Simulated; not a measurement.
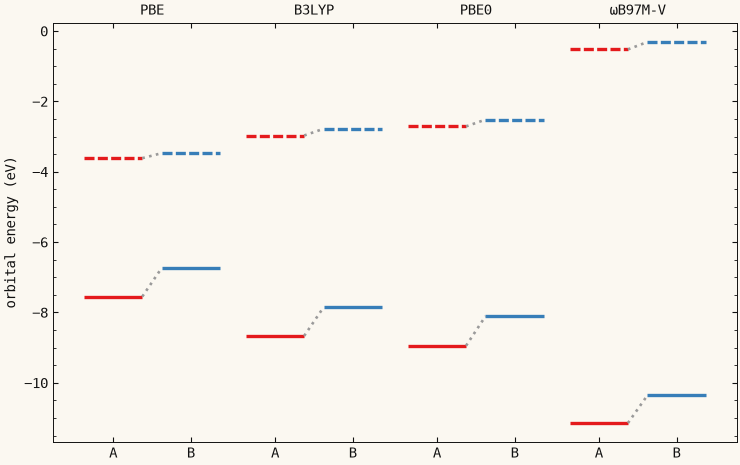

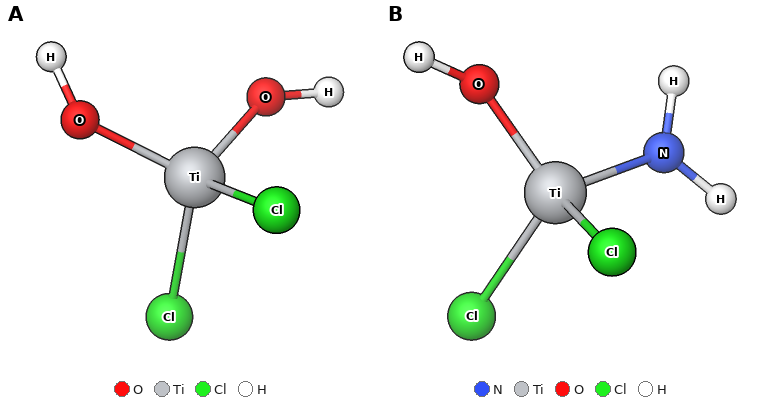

One change: A, TiH₂O₂Cl₂ (SMILES [OH][Ti]([OH])([Cl])[Cl]), becomes B, TiNH₃OCl₂ (SMILES [NH2][Ti]([OH])([Cl])[Cl]). OH on Ti is replaced by NH₂. HOMO (solid) and LUMO (dashed) computed in def2-TZVPP at PBE0-D4/def2-TZVP geometries, both minima by their frequencies, gas phase.

What does the change do to HOMO and LUMO?

PBE: the HOMO rises by 0.81 eV, the LUMO rises by 0.14 eV, and the separation goes from 3.93 to 3.26 eV. B3LYP: the HOMO rises by 0.81 eV, the LUMO rises by 0.19 eV, and the separation goes from 5.70 to 5.07 eV. PBE0: the HOMO rises by 0.84 eV, the LUMO rises by 0.19 eV, and the separation goes from 6.24 to 5.59 eV. ωB97M-V: the HOMO rises by 0.79 eV, the LUMO rises by 0.21 eV, and the separation goes from 10.62 to 10.05 eV.

Do the functionals agree on the effect?

They agree on the direction for both levels; the HOMO shift lies between 0.79 and 0.84 eV and the LUMO shift between 0.14 and 0.21 eV, while the separations themselves differ by up to 6.8 eV between functionals.
